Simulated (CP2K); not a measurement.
# [CH5P2]− (SMILES [PH-]CP) at GFN1-xTB

Aim: the vertical ionisation energy of [CH5P2]− at GFN1-xTB, from 2 runs. 

The calculation is run with CP2K 2026.2.

3 further runs of the same task are left out: 1 that didn't finish, 2 set aside as unsound or not needed.

### 1 The structure to begin with

[CH5P2]− has 8 atoms, charge -1, and is taken as a singlet. SMILES: `[PH-]CP`. The shape is that of a GFN2-xTB optimisation. This is one conformer, not always the lowest.

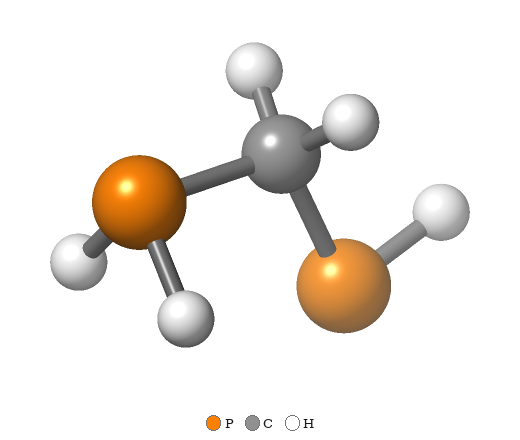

Viewed from a chosen angle; phosphorus orange, carbon grey, hydrogen white.

### 2 The energy at GFN1-xTB

Contents of calc.inp:

```
&GLOBAL
  PROJECT_NAME calc
  RUN_TYPE ENERGY
  PRINT_LEVEL MEDIUM
&END

&FORCE_EVAL
  METHOD QS
  &DFT
    CHARGE -1
    MULTIPLICITY 1
    &QS
      METHOD XTB
      EPS_DEFAULT 1.0E-10
      &XTB
        GFN_TYPE 1
        CHECK_ATOMIC_CHARGES F
      &END
    &END
    ! cluster boundary conditions
    &POISSON
      PERIODIC NONE
      POISSON_SOLVER ANALYTIC
    &END
    &SCF
      SCF_GUESS ATOMIC
      EPS_SCF 1.0E-07
      MAX_SCF 100
      ADDED_MOS 8
      &DIAGONALIZATION
        ALGORITHM STANDARD
      &END
      &MIXING
        METHOD BROYDEN_MIXING
        ALPHA 0.3
        NBUFFER 8
      &END
    &END
    ! extra output
    &PRINT
      &MOMENTS
        PERIODIC F
        REFERENCE COM
        MAX_MOMENT 1
      &END
      &MO ON
        ENERGIES T
        OCCUPATION_NUMBERS T
        NDIGITS 6
        &EACH
          QS_SCF 0
        &END
        ADD_LAST NUMERIC
      &END
      &HIRSHFELD OFF
      &END
    &END
  &END
  &SUBSYS
    ! vacuum box
    &CELL
      ABC [angstrom] 14.9 14.8 14.7
      PERIODIC NONE
    &END
    &COORD
      P     -1.278050    -0.165000    -0.954400
      C      0.117660     0.557210     0.044410
      P      1.084890    -0.746450     0.880600
      H     -1.689090     1.072310    -1.361580
      H      0.824550     1.121900    -0.579980
      H     -0.244070     1.233910     0.831680
      H      1.184770    -1.598440    -0.213230
      H     -0.000650    -1.475430     1.352510
    &END
    &TOPOLOGY
      &CENTER_COORDINATES
      &END
    &END
  &END
&END
```

The run is started by

```console
$ OMP_NUM_THREADS=1 cp2k.psmp -i calc.inp -o calc.out
```

What it wrote:

```text
CP2K| version string:                                       CP2K version 2026.2
[...]
 GLOBAL| Method name                                                        CP2K
[...]
 GLOBAL| Run type                                                         ENERGY
[...]
                             - Atoms:                                          8
[...]
                             - Spherical basis functions:                     32
[...]
 Number of electrons:                                                         20
[...]
     1 NoMix/Diag. 0.30E+00    0.0     1.34523939       -10.0961881630 -1.01E+01
[...]
    47 Broy./Diag. 0.30E+00    0.0     0.00000003       -10.1654742583 -5.57E-08
  *** SCF run converged in    47 steps ***
[...]
 TB_DIPOLE| Moment [Debye]          2.22037324      -1.25560615       1.77953527
 TB_DIPOLE| Derivative [a.u.]       0.00000000       0.00000000       0.00000000
[...]
 ENERGY| Total FORCE_EVAL ( QS ) energy [hartree]            -10.165474258276841
[...]
```

It took 0.34 s on 1 thread of Arm Neoverse V2, shared host.

### 3 Doublet neutral CH5P2, same level

Contents of mol.inp:

```
&GLOBAL
  PROJECT_NAME mol
  RUN_TYPE ENERGY
  PRINT_LEVEL MEDIUM
&END GLOBAL
&FORCE_EVAL
  METHOD Quickstep
  &DFT
    MULTIPLICITY 2
    UKS T
    &QS
      METHOD XTB
      EPS_DEFAULT 1.0E-10
      &XTB
        GFN_TYPE 1
        CHECK_ATOMIC_CHARGES F
      &END XTB
    &END QS
    &POISSON
      PERIODIC NONE
      POISSON_SOLVER ANALYTIC
    &END POISSON
    # SCF settings
    &SCF
      SCF_GUESS ATOMIC
      EPS_SCF 1.0E-07
      MAX_SCF 30
      &OT
        MINIMIZER DIIS
        PRECONDITIONER FULL_ALL
      &END OT
      &OUTER_SCF
        EPS_SCF 1.0E-07
        MAX_SCF 8
      &END OUTER_SCF
    &END SCF
    # extra output
    &PRINT
      &MOMENTS
        PERIODIC F
        REFERENCE COM
        MAX_MOMENT 1
      &END MOMENTS
      &MO_CUBES
        NLUMO 1
        NHOMO -1
        WRITE_CUBE F
      &END MO_CUBES
      &HIRSHFELD OFF
      &END HIRSHFELD
    &END PRINT
  &END DFT
  &SUBSYS
    &CELL
      ABC 14.9 14.8 14.7
      PERIODIC NONE
    &END CELL
    &COORD
      P     -1.278050    -0.165000    -0.954400
      C      0.117660     0.557210     0.044410
      P      1.084890    -0.746450     0.880600
      H     -1.689090     1.072310    -1.361580
      H      0.824550     1.121900    -0.579980
      H     -0.244070     1.233910     0.831680
      H      1.184770    -1.598440    -0.213230
      H     -0.000650    -1.475430     1.352510
    &END COORD
    &TOPOLOGY
      &CENTER_COORDINATES
      &END CENTER_COORDINATES
    &END TOPOLOGY
  &END SUBSYS
&END FORCE_EVAL
```

The run is started by

```console
$ OMP_NUM_THREADS=1 cp2k.psmp -i mol.inp -o mol.out
```

What it wrote:

```text
CP2K| version string:                                       CP2K version 2026.2
[...]
 GLOBAL| Method name                                                        CP2K
[...]
 GLOBAL| Run type                                                         ENERGY
[...]
                             - Atoms:                                          8
[...]
                             - Spherical basis functions:                     32
[...]
 Number of electrons:                                                         10
[...]
     1 OT DIIS     0.15E+00    0.0     0.00265739        -9.9917833234 -9.99E+00
[...]
     9 OT DIIS     0.15E+00    0.0     0.00000002        -9.9921405412 -5.55E-11
  *** SCF run converged in     9 steps ***
[...]
 TB_DIPOLE| Moment [Debye]         -0.09018454       0.21405949      -0.08522900
 TB_DIPOLE| Derivative [a.u.]       0.00000000       0.00000000       0.00000000
[...]
 ENERGY| Total FORCE_EVAL ( QS ) energy [hartree]             -9.992140541168840
[...]
```

Wall time 0.36 s (1 thread of Arm Neoverse V2, shared host).

### 4 Results

At GFN1-xTB:

```
                                                        quantity         value
                                  singlet [CH5P2]−: total energy  -10.16547 Eh
                                   singlet [CH5P2]−: HOMO energy      -0.38 eV
                                   singlet [CH5P2]−: LUMO energy       1.39 eV
                                 singlet [CH5P2]−: HOMO–LUMO gap       1.77 eV
                             singlet [CH5P2]−: dispersion energy  -7.27 kJ/mol
                             doublet neutral CH5P2: total energy   -9.99214 Eh
doublet neutral CH5P2: dipole moment (from atomic charges alone)        0.25 D
       doublet neutral CH5P2: HOMO energy (highest over α and β)      -9.22 eV
                        doublet neutral CH5P2: dispersion energy  -7.27 kJ/mol
             vertical detachment energy (to the doublet neutral)      4.717 eV
```

Removing an electron at fixed nuclei costs 4.72 eV (455 kJ/mol). No empirical shift is applied, and without it xTB methods put this difference several eV too high. The dipole (doublet neutral CH5P2) comes from point charges on the atoms alone, without atomic dipoles, so it is partial.
